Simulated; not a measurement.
# Transmission past a defect: Ta wire along [100], 4 atoms a period, O and O in place of neighbours Ta and Ta, part 3 of 4

What does the defect do to the conductance?

DFT PBE, plane waves, PAW; relaxation of a wire's period (the session's first sound run).

So far, conductance of the lead as this run defines it (G₀): step 3 (the wire at its relaxed period) 3.16.

### Step 4. Relaxing the junction

This step: DFT PBE, plane waves, PAW; relaxation of a junction in a wire, ends held.

System of this step: Ta wire along [100], 4 atoms a period, O and O in place of neighbours Ta and Ta. The cell holds 36 atoms: 34 Ta and 2 O. Cell: a = 10.120 Å, b = 10.120 Å, c = 28.431 Å, α = 90.0°, β = 90.0°, γ = 90.0°. Regions: held atoms, 24 atoms (24 Ta); free atoms, 12 atoms (10 Ta and 2 O). Vacuum lies along a and b. The structure's axis is c.

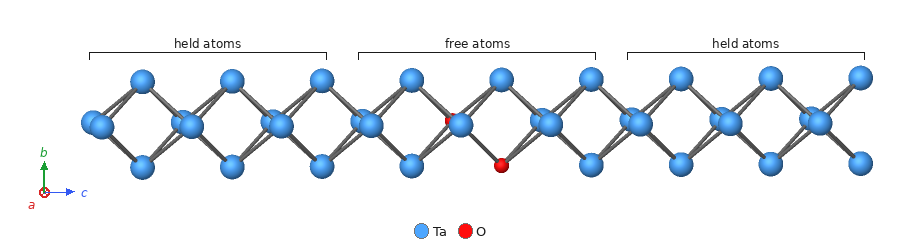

The cell of this step (tantalum blue, oxygen red).

12 atoms at the defect are free to relax, while 24 stay where the perfect wire has them, so that the ends still repeat as a lead. The cutoff is set under the files' recommended one to save time.

Input file input.yaml:

```yaml
crystal:
  lattice:
    - [10.12, 0.0, 0.0]
    - [0.0, 10.12, 0.0]
    - [0.0, 0.0, 28.4306451688]
  atoms:
    - { symbol: Ta, position: [0.351691604, 0.5, 0.0] }
    - { symbol: Ta, position: [0.648308396, 0.5, 0.0] }
    - { symbol: Ta, position: [0.5, 0.351691604, 0.055555556] }
    - { symbol: Ta, position: [0.5, 0.648308396, 0.055555556] }
    - { symbol: Ta, position: [0.351691604, 0.5, 0.111111111] }
    - { symbol: Ta, position: [0.648308396, 0.5, 0.111111111] }
    - { symbol: Ta, position: [0.5, 0.351691604, 0.166666667] }
    - { symbol: Ta, position: [0.5, 0.648308396, 0.166666667] }
    - { symbol: Ta, position: [0.351691604, 0.5, 0.222222222] }
    - { symbol: Ta, position: [0.648308396, 0.5, 0.222222222] }
    - { symbol: Ta, position: [0.5, 0.351691604, 0.277777778] }
    - { symbol: Ta, position: [0.5, 0.648308396, 0.277777778] }
    - { symbol: Ta, position: [0.351691604, 0.5, 0.333333333] }
    - { symbol: Ta, position: [0.648308396, 0.5, 0.333333333] }
    - { symbol: Ta, position: [0.5, 0.351691604, 0.388888889] }
    - { symbol: Ta, position: [0.5, 0.648308396, 0.388888889] }
    - { symbol: Ta, position: [0.351691604, 0.5, 0.444444444] }
    - { symbol: O, position: [0.648308396, 0.5, 0.444444444] }
    - { symbol: O, position: [0.5, 0.351691604, 0.5], spin: 0.2 }
    - { symbol: Ta, position: [0.5, 0.648308396, 0.5] }
    - { symbol: Ta, position: [0.351691604, 0.5, 0.555555556] }
    - { symbol: Ta, position: [0.648308396, 0.5, 0.555555556] }
    - { symbol: Ta, position: [0.5, 0.351691604, 0.611111111] }
    - { symbol: Ta, position: [0.5, 0.648308396, 0.611111111] }
    - { symbol: Ta, position: [0.351691604, 0.5, 0.666666667] }
    - { symbol: Ta, position: [0.648308396, 0.5, 0.666666667] }
    - { symbol: Ta, position: [0.5, 0.351691604, 0.722222222] }
    - { symbol: Ta, position: [0.5, 0.648308396, 0.722222222] }
    - { symbol: Ta, position: [0.351691604, 0.5, 0.777777778] }
    - { symbol: Ta, position: [0.648308396, 0.5, 0.777777778] }
    - { symbol: Ta, position: [0.5, 0.351691604, 0.833333333] }
    - { symbol: Ta, position: [0.5, 0.648308396, 0.833333333] }
    - { symbol: Ta, position: [0.351691604, 0.5, 0.888888889] }
    - { symbol: Ta, position: [0.648308396, 0.5, 0.888888889] }
    - { symbol: Ta, position: [0.5, 0.351691604, 0.944444444] }
    - { symbol: Ta, position: [0.5, 0.648308396, 0.944444444] }
magnetization:
  spin_polarized: true
kpoints:
  mp_grid: { grid: [1, 1, 1] }
scf:
  occupations: { method: fermi_dirac, width: 0.1 }
hamiltonian:
  xc: pbe
relax:
  constraints:
    - { sites: [0, 1, 2, 3, 4, 5, 6, 7, 8, 9, 10, 11, 24, 25, 26, 27, 28, 29, 30, 31, 32, 33, 34, 35] }
  f_tol: 0.06
  max_steps: 35
basis:
  ecutwfc: "350 eV"
```

Run with:

```
$ dft run input.yaml --threads 4 --pin off --max-ram 16384MiB --backend cpu --events-out ev --progress --plain --runs-dir out
```

Numbers of over 12 decimals in the logs are rounded to 6 here.

Output:

```text
[...]
Crystal: 36 atoms, lattice volume = 2911.707 Å³
Basis set: ecut = 350 eV, 43371 PW (Γ), exchange–correlation on 128×128×360 points (8 copies of the dense FFT grid, shifted against one another)
Bands: 273, of which v1, the nominal top of the filled ones, is band 227 counted from 1 (226 counted from 0)
Symmetry: 1 space group operations
[...]
k-points: 1
[...]
Starting moments: Σ|m| = 0.2 μB on 1 of 36 sites
[...]
SCF iter   1: F=—  HF=-338815.577898 eV  |F-HF|=—  |Δ(HF+E_count)|=         —  Δρ=2.27e-2 (↑2.26e-2 ↓2.27e-2)  dr2=2.58e2  dr2_m=5.89e-3  M=0.086 μB ∫|m|=0.210 μB  β_m=0.30  ethr=3.10e-3  ⟨swp⟩=13.0  Hψ=2724  notcnv=0
[...]
spin=Collinear: LDOS preconditioning applied to the charge; magnetization (m = ρ↑ − ρ↓) channel mixes plain (no charge-response kernel on spin).
SCF iter   2: F=—  HF=-338762.810148 eV  |F-HF|=—  |Δ(HF+E_count)|=    5.28e1  Δρ=1.07e-2 (↑1.06e-2 ↓1.07e-2)  dr2=4.33e1  dr2_m=3.79e-3  M=0.113 μB ∫|m|=0.216 μB  β_m=0.37  ethr=3.10e-3  ⟨swp⟩=8.0  Hψ=1615  notcnv=0  defer=4
[...]
SCF iter  13: F=-338757.283981 eV  HF=-338757.283982 eV  |F-HF|=2.35e-7  |Δ(HF+E_count)|=   5.57e-7  Δρ=3.75e-6 (↑2.95e-6 ↓3.75e-6)  dr2=7.42e-7  dr2_m=2.40e-7  M=0.001 μB ∫|m|=0.009 μB  ethr=1.30e-9  ⟨swp⟩=4.0  Hψ=1184  notcnv=0
WARN: the starting moments were not kept: the SCF closed with an absolute magnetisation of 9.0e-3 μB, where they sum to 0.2 μB in size (1 site). That is at most 0.1 of that sum. Measured as dr2_m measures the in/out step, that magnetisation stands 4.1e-6 eV from none, at or under the dr2_threshold of 9.0e-5 eV: it is no larger than a step whose dr2_m would equal this threshold. The system may hold no moment; this SCF [...]
SCF 1 converged in 13 iterations: F = -338757.283981 eV  dr2 = 7.42e-7
[...]
relax step   1: F+E_penalty+E_count = -338757.28398147 eV  Δ(F+E_penalty+E_count) = +0.000e0 eV  max|allowed force component| = 1.828e0 eV/Å  Δτ_max = 0.0000 Å  (13 SCF iters, dr2 threshold 9.00e-5 eV, accepted)
[...]
Starting moments: Σ|m| = 0.2 μB on 1 of 36 sites; this step starts from the density that it was given
[...]
SCF iter   7: F=-338759.327587 eV  HF=-338759.327593 eV  |F-HF|=5.30e-6  |Δ(HF+E_count)|=   3.83e-6  Δρ=8.83e-6 (↑8.30e-6 ↓8.83e-6)  dr2=1.61e-5  dr2_m=6.86e-8  M=-0.000 μB ∫|m|=0.002 μB  ethr=2.20e-8  ⟨swp⟩=3.0  Hψ=1884  notcnv=0
the starting moments were not kept: the SCF closed with an absolute magnetisation of 2.2e-3 μB, where they sum to 0.2 μB in size (1 site). That is at most 0.1 of that sum. Measured as dr2_m measures the in/out step, that magnetisation stands 1.2e-7 eV from none, at or under the dr2_threshold of 1.0e-4 eV: it is no larger than a step whose dr2_m would equal this threshold.
SCF 2 converged in 7 iterations: F = -338759.327587 eV  dr2 = 1.61e-5
relax step   2: F+E_penalty+E_count = -338759.32758732 eV  Δ(F+E_penalty+E_count) = -2.044e0 eV  max|allowed force component| = 1.467e0 eV/Å  Δτ_max = 0.1950 Å  (7 SCF iters, dr2 threshold 1.00e-4 eV, accepted)
[...]
SCF iter   7: F=-338760.480834 eV  HF=-338760.480834 eV  |F-HF|=1.63e-7  |Δ(HF+E_count)|=   5.90e-6  Δρ=7.32e-6 (↑7.27e-6 ↓7.32e-6)  dr2=7.90e-6  dr2_m=7.95e-9  M=-0.000 μB ∫|m|=0.001 μB  ethr=2.20e-8  ⟨swp⟩=3.0  Hψ=1724  notcnv=0
[...]
SCF 3 converged in 7 iterations: F = -338760.480834 eV  dr2 = 7.90e-6
[...]
relax step   3: F+E_penalty+E_count = -338760.48083386 eV  Δ(F+E_penalty+E_count) = -1.153e0 eV  max|allowed force component| = 1.138e0 eV/Å  Δτ_max = 0.1951 Å  (7 SCF iters, dr2 threshold 1.00e-4 eV, accepted)
[... from here on, the SCF cycles and remarks between the steps are left out ...]
relax step   4: F+E_penalty+E_count = -338761.07165923 eV  Δ(F+E_penalty+E_count) = -5.908e-1 eV  max|allowed force component| = 1.180e0 eV/Å  Δτ_max = 0.1944 Å  (7 SCF iters, dr2 threshold 1.00e-4 eV, accepted)
relax step   5: F+E_penalty+E_count = -338761.47156777 eV  Δ(F+E_penalty+E_count) = -3.999e-1 eV  max|allowed force component| = 4.435e-1 eV/Å  Δτ_max = 0.1941 Å  (8 SCF iters, dr2 threshold 1.00e-4 eV, accepted)
relax step   6: F+E_penalty+E_count = -338761.77477643 eV  Δ(F+E_penalty+E_count) = -3.032e-1 eV  max|allowed force component| = 4.703e-1 eV/Å  Δτ_max = 0.1947 Å  (7 SCF iters, dr2 threshold 2.78e-5 eV, accepted)
relax step   7: F+E_penalty+E_count = -338762.08404992 eV  Δ(F+E_penalty+E_count) = -3.093e-1 eV  max|allowed force component| = 3.940e-1 eV/Å  Δτ_max = 0.1942 Å  (7 SCF iters, dr2 threshold 3.13e-5 eV, accepted)
relax step   8: F+E_penalty+E_count = -338762.32797434 eV  Δ(F+E_penalty+E_count) = -2.439e-1 eV  max|allowed force component| = 5.798e-1 eV/Å  Δτ_max = 0.1950 Å  (6 SCF iters, dr2 threshold 1.00e-4 eV, accepted)
relax step   9: F+E_penalty+E_count = -338762.63685784 eV  Δ(F+E_penalty+E_count) = -3.089e-1 eV  max|allowed force component| = 7.098e-1 eV/Å  Δτ_max = 0.1952 Å  (7 SCF iters, dr2 threshold 1.00e-4 eV, accepted)
relax step  10: F+E_penalty+E_count = -338763.05213979 eV  Δ(F+E_penalty+E_count) = -4.153e-1 eV  max|allowed force component| = 1.006e0 eV/Å  Δτ_max = 0.1948 Å  (7 SCF iters, dr2 threshold 1.00e-4 eV, accepted)
relax step  11: F+E_penalty+E_count = -338763.54337045 eV  Δ(F+E_penalty+E_count) = -4.912e-1 eV  max|allowed force component| = 7.567e-1 eV/Å  Δτ_max = 0.1942 Å  (7 SCF iters, dr2 threshold 1.00e-4 eV, accepted)
relax step  12: F+E_penalty+E_count = -338763.92170402 eV  Δ(F+E_penalty+E_count) = -3.783e-1 eV  max|allowed force component| = 7.771e-1 eV/Å  Δτ_max = 0.2000 Å  (7 SCF iters, dr2 threshold 1.00e-4 eV, accepted)
relax step  13: F+E_penalty+E_count = -338764.24547724 eV  Δ(F+E_penalty+E_count) = -3.238e-1 eV  max|allowed force component| = 5.532e-1 eV/Å  Δτ_max = 0.1952 Å  (7 SCF iters, dr2 threshold 1.00e-4 eV, accepted)
relax step  14: F+E_penalty+E_count = -338764.35431234 eV  Δ(F+E_penalty+E_count) = -1.088e-1 eV  max|allowed force component| = 3.993e-1 eV/Å  Δτ_max = 0.2000 Å  (6 SCF iters, dr2 threshold 1.00e-4 eV, accepted)
relax step  15: F+E_penalty+E_count = -338764.39027236 eV  Δ(F+E_penalty+E_count) = -3.596e-2 eV  max|allowed force component| = 2.510e-1 eV/Å  Δτ_max = 0.0891 Å  (6 SCF iters, dr2 threshold 8.08e-5 eV, accepted)
relax step  16: F+E_penalty+E_count = -338764.42234107 eV  Δ(F+E_penalty+E_count) = -3.207e-2 eV  max|allowed force component| = 9.552e-2 eV/Å  Δτ_max = 0.0740 Å  (6 SCF iters, dr2 threshold 2.49e-5 eV, accepted)
relax step  17: F+E_penalty+E_count = -338764.44133598 eV  Δ(F+E_penalty+E_count) = -1.899e-2 eV  max|allowed force component| = 1.040e-1 eV/Å  Δτ_max = 0.1153 Å  (10 SCF iters, accepted)
relax step  18: F+E_penalty+E_count = -338764.45359099 eV  Δ(F+E_penalty+E_count) = -1.226e-2 eV  max|allowed force component| = 2.497e-1 eV/Å  Δτ_max = 0.1930 Å  (10 SCF iters, accepted)
relax step  19: F+E_penalty+E_count = -338764.34310663 eV  Δ(F+E_penalty+E_count) = +1.105e-1 eV  max|allowed force component| = 5.748e-1 eV/Å  Δτ_max = 0.1181 Å  (7 SCF iters, dr2 threshold 6.23e-5 eV, rejected (line search))
SCF iter   1: F=—  HF=-338764.538932 eV  |F-HF|=—  |Δ(HF+E_count)|=         —  Δρ=1.70e-3 (↑1.69e-3 ↓1.70e-3)  dr2=8.98e-1  dr2_m=2.43e-4  M=-0.000 μB ∫|m|=0.004 μB  β_m=0.30  ethr=1.80e-3  ⟨swp⟩=5.0  Hψ=1050  notcnv=0
[...]
SCF iter  10: F=-338764.463635 eV  HF=-338764.463635 eV  |F-HF|=2.27e-9  |Δ(HF+E_count)|=   2.13e-8  Δρ=2.28e-7 (↑2.28e-7 ↓2.22e-7)  dr2=1.22e-8  dr2_m=1.47e-11  M=-0.000 μB ∫|m|=0.000 μB  ethr=2.20e-11  ⟨swp⟩=4.0  Hψ=1581  notcnv=0
[...]
SCF 20 converged in 10 iterations: F = -338764.463635 eV  dr2 = 1.22e-8
relax step  20: F+E_penalty+E_count = -338764.46363451 eV  Δ(F+E_penalty+E_count) = -1.004e-2 eV  max|allowed force component| = 5.439e-2 eV/Å  Δτ_max = 0.0591 Å  (10 SCF iters, accepted)
SCF converged after 10 iterations
Magnetization: -0.0000 μB (227.0000 up, 227.0000 down)
Absolute magnetization: 0.0001 μB (∫|ρ↑−ρ↓|, with the PAW one-centre terms)
[...]
Per-site moments (μB) at R_I (Å): [(-2.891342618114265e-8, 1.091376), (-5.559206046666049e-9, 1.091376), (3.0721089194577166e-8, 1.091376), (-3.91061329765997e-8, 1.091376), (-5.305454072327658e-8, 1.091376), (1.0669986816203902e-7, 1.091376), (1.5989809823111255e-7, 1.091376), (-3.5921818643125585e-8, 1.091376), (-2.510303736380348e-7, 1.091376), (1.791068848096195e-7, 1.091376), (-1.5794426700262053e-7, 1.071357),  [...]
Free energy (F): -338764.463635 eV
[...]
Internal energy: -338763.248797 eV  (E = F + TS)
E sigma→0 (E₀):  -338763.856216 eV
Entropy (-TS):   -1.214838 eV (-33.745 meV/atom)
Fermi energy:    1.461590 eV
[...]
--- Forces (eV/Å), atoms counted from 1 ---
  atom   1  Ta    -0.05575537    -0.02212205     0.02561998
  atom   2  Ta     0.02924665     0.01106295     0.01190530
  atom   3  Ta    -0.01947238    -0.07778720     0.04929793
  atom   4  Ta     0.00116117     0.06435091    -0.00623292
  atom   5  Ta    -0.06506557     0.00772167    -0.02432169
  atom   6  Ta     0.09889575     0.00954444     0.05981572
  atom   7  Ta    -0.06345824    -0.14809640     0.13074471
  atom   8  Ta    -0.04441565     0.13460870     0.10853331
  atom   9  Ta    -0.04276224    -0.11811086     0.42045081
  atom  10  Ta     0.23092275    -0.34041773    -0.61622187
  atom  11  Ta     0.87382201     0.30790140    -0.16745205
  atom  12  Ta    -0.78040946     0.31736666     0.10758613
  atom  13  Ta     0.00790641     0.00641857    -0.01913690
  atom  14  Ta    -0.02895788     0.01835522    -0.01572990
  atom  15  Ta     0.00841988     0.04715310    -0.02388259
  atom  16  Ta    -0.01826067    -0.03062982    -0.02927739
  atom  17  Ta     0.02606659    -0.01839330    -0.01895820
  atom  18  O     -0.01640162    -0.00545333     0.00917107
  atom  19  O      0.00027772    -0.03766728     0.00927209
  atom  20  Ta     0.05439288     0.00310521     0.01222467
  atom  21  Ta     0.02280472     0.00048484     0.00827450
  atom  22  Ta    -0.04735593     0.02407912     0.01603867
  atom  23  Ta     0.01461183     0.00528774     0.00772893
  atom  24  Ta    -0.00808307     0.00380728     0.00617113
  atom  25  Ta    -0.35398478     0.80627597    -0.07741107
  atom  26  Ta    -0.29080360    -0.89689870     0.14596049
  atom  27  Ta     0.32800908    -0.23546867     0.61387507
  atom  28  Ta     0.12126566     0.05680662    -0.41449572
  atom  29  Ta    -0.13176846     0.03848307    -0.09293288
  atom  30  Ta     0.14190942     0.05785654    -0.12248946
  atom  31  Ta    -0.00469146    -0.09749175    -0.06243366
  atom  32  Ta    -0.00804636     0.06245371     0.02232900
  atom  33  Ta    -0.06376894     0.00265758     0.01089215
  atom  34  Ta     0.07329185     0.02012241    -0.04986027
  atom  35  Ta    -0.01181348    -0.02952842    -0.01129522
  atom  36  Ta     0.02228601     0.05227869    -0.02376357
  max |Σ_I F_I| component: 1.17e-4 eV/Å
--- Relaxed structure (20 steps of the walk, 19 accepted, 0 SCFs on fresh bases) ---
  F+E_penalty+E_count = -338764.46363451 eV   max|allowed force component| = 5.439e-2 eV/Å
  atoms:
    - { symbol: Ta, position: [0.351691604, 0.5, 0.0] }
    - { symbol: Ta, position: [0.648308396, 0.5, 0.0] }
    - { symbol: Ta, position: [0.5, 0.351691604, 0.055555556] }
    - { symbol: Ta, position: [0.5, 0.648308396, 0.055555556] }
    - { symbol: Ta, position: [0.351691604, 0.5, 0.111111] }
    - { symbol: Ta, position: [0.648308396, 0.5, 0.111111] }
    - { symbol: Ta, position: [0.5, 0.351691604, 0.166666667] }
    - { symbol: Ta, position: [0.5, 0.648308396, 0.166666667] }
    - { symbol: Ta, position: [0.351691604, 0.5, 0.222222] }
    - { symbol: Ta, position: [0.648308396, 0.5, 0.222222] }
    - { symbol: Ta, position: [0.5, 0.351691604, 0.277777778] }
    - { symbol: Ta, position: [0.5, 0.648308396, 0.277777778] }
    - { symbol: Ta, position: [0.391334, 0.481324, 0.346481] }
    - { symbol: Ta, position: [0.665530, 0.524001, 0.323809] }
    - { symbol: Ta, position: [0.630908, 0.439847, 0.410673] }
    - { symbol: Ta, position: [0.502312, 0.654003, 0.393333] }
    - { symbol: Ta, position: [0.406558, 0.428605, 0.453085] }
    - { symbol: O, position: [0.727904, 0.519353, 0.462870] }
    - { symbol: O, position: [0.494096, 0.276273, 0.482382] }
    - { symbol: Ta, position: [0.571998, 0.599820, 0.492347] }
    - { symbol: Ta, position: [0.348140, 0.499057, 0.551333] }
    - { symbol: Ta, position: [0.567067, 0.375796, 0.535263] }
    - { symbol: Ta, position: [0.476021, 0.334744, 0.620624] }
    - { symbol: Ta, position: [0.518210, 0.611831, 0.598987] }
    - { symbol: Ta, position: [0.351691604, 0.5, 0.666666667] }
    - { symbol: Ta, position: [0.648308396, 0.5, 0.666666667] }
    - { symbol: Ta, position: [0.5, 0.351691604, 0.722222222] }
    - { symbol: Ta, position: [0.5, 0.648308396, 0.722222222] }
    - { symbol: Ta, position: [0.351691604, 0.5, 0.777777778] }
    - { symbol: Ta, position: [0.648308396, 0.5, 0.777777778] }
    - { symbol: Ta, position: [0.5, 0.351691604, 0.833333333] }
    - { symbol: Ta, position: [0.5, 0.648308396, 0.833333333] }
    - { symbol: Ta, position: [0.351691604, 0.5, 0.888889] }
    - { symbol: Ta, position: [0.648308396, 0.5, 0.888889] }
    - { symbol: Ta, position: [0.5, 0.351691604, 0.944444444] }
    - { symbol: Ta, position: [0.5, 0.648308396, 0.944444444] }
```

The job ended after 9.3 min (4 threads of Arm Neoverse V1, shared host; peak memory 3.3 GiB; 37 min of CPU time).

Step by step:

| step | energy less that of the first step (eV) | largest force component (eV/Å) |
| --- | --- | --- |
| 1 | 0.0000 | 1.8280 |
| 2 | -2.0436 | 1.4669 |
| 3 | -3.1969 | 1.1382 |
| 4 | -3.7877 | 1.1798 |
| 5 | -4.1876 | 0.4435 |
| 6 | -4.4908 | 0.4703 |
| 7 | -4.8001 | 0.3940 |
| 8 | -5.0440 | 0.5798 |
| 9 | -5.3529 | 0.7098 |
| 10 | -5.7682 | 1.0059 |
| 11 | -6.2594 | 0.7567 |
| 12 | -6.6377 | 0.7771 |
| 13 | -6.9615 | 0.5532 |
| 14 | -7.0703 | 0.3993 |
| 15 | -7.1063 | 0.2510 |
| 16 | -7.1384 | 0.0955 |
| 17 | -7.1574 | 0.1040 |
| 18 | -7.1696 | 0.2497 |
| 19 | -7.0591 | 0.5748 |
| 20 | -7.1797 | 0.0544 |

Relaxation step 19 was tried and not accepted.

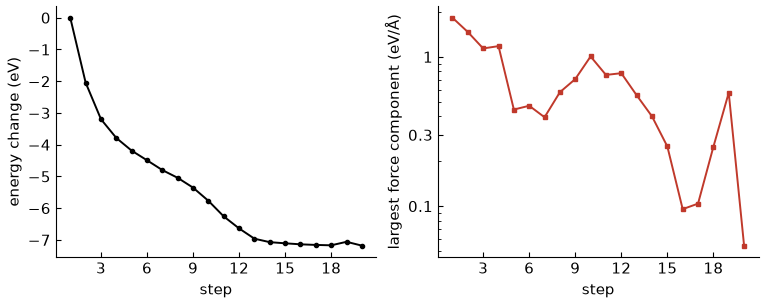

Energy and largest force along the relaxation.

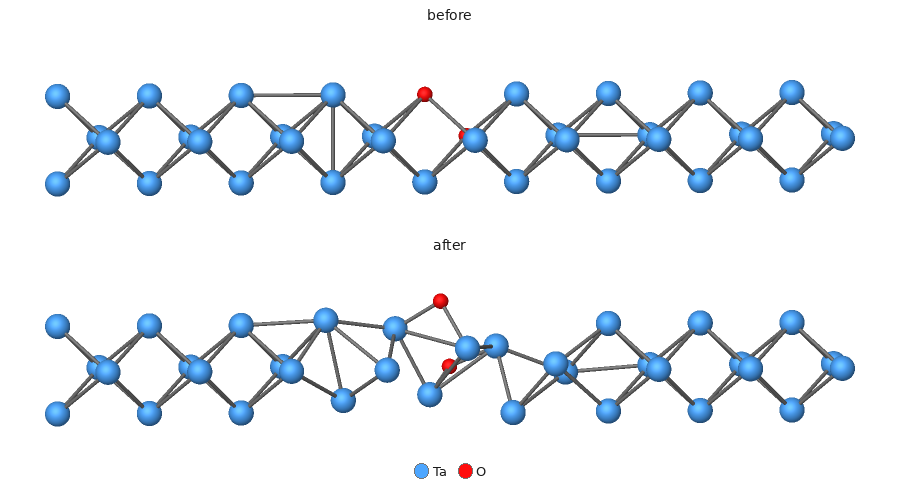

The structure before and after the relaxation, drawn at the same scale.

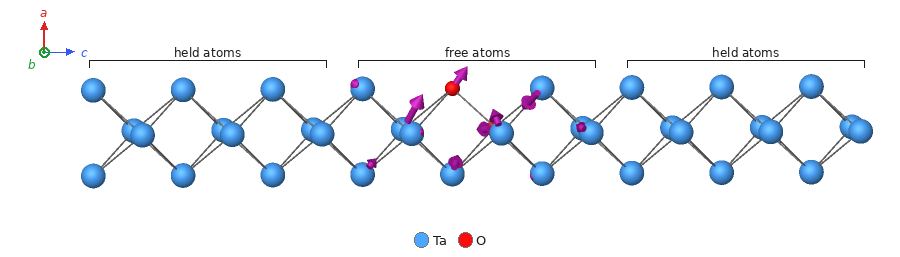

Displacements in the relaxation, scaled; the longest in the cell stands for 1.71 Å.

The atoms that moved most (Å):

| atom | dx | dy | dz | length |
| --- | --- | --- | --- | --- |
| Ta15 | 1.325 | 0.892 | 0.619 | 1.713 |
| Ta22 | -0.822 | -1.257 | -0.577 | 1.609 |
| O18 | 0.806 | 0.196 | 0.524 | 0.981 |
| Ta17 | 0.555 | -0.723 | 0.246 | 0.944 |
| O19 | -0.060 | -0.763 | -0.501 | 0.915 |
| Ta20 | 0.729 | -0.491 | -0.218 | 0.905 |
| Ta13 | 0.401 | -0.189 | 0.374 | 0.580 |
| Ta24 | 0.184 | -0.369 | -0.345 | 0.538 |

This step gave:

```yaml
energy_at_zero_smearing: -338763.8562 eV
```

The largest force component on a free atom ends at 0.054 eV/Å, under the limit of 0.06. The first O ends nearest to Ta at 1.95 Å and Ta at 1.96 Å. 6 atoms of the wire itself, hydrogen apart, moved by over 0.45 Å, up to 1.71 Å.

(Part 3 of 4 ends here.)

[Logs are printed without paths, hosts, clocks, repeated set-up lines and the standing remarks that a program may print on its own settings, such as how far it seeks lower states.]

[Hosts, paths, dates, database ids (printed as entryN), source tags and the programs' standing remarks are cut or masked in the printed files.]
